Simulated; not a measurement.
# States layer by layer in NH₃ on 1T-SnS₂, top site

The density of states of NH₃ on 1T-SnS₂, top site, projected onto the atoms of each layer (PBE-D4, 6 × 6 k-points in the plane). Symbols along the top name the layers, the dashed line is the valence edge. The brightest or darkest 1 % of values share one colour.

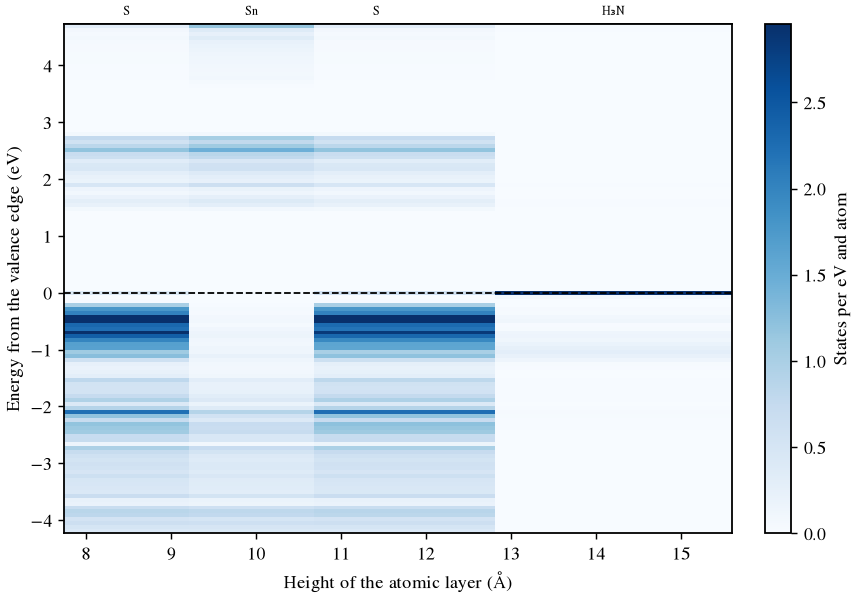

On this mesh of k-points the gap is 1.43 eV, and no layer has states in it. In the top 1 eV of the valence band the S layers at 8.5 and 11.4 Å have the most states per atom (1.91 per eV), in the lowest 1 eV of the conduction band the Sn layer at 9.9 Å (0.36). Spin–orbit coupling is left out.

Unless a measurement is named, the values are calculated.

The run (SCF and DOS, PBE-D4, Sn9H3S18N, 31 atoms, k-mesh 6×6×1, cutoff 600 eV) took 7 min on 8 threads of Arm Neoverse V2, shared host.
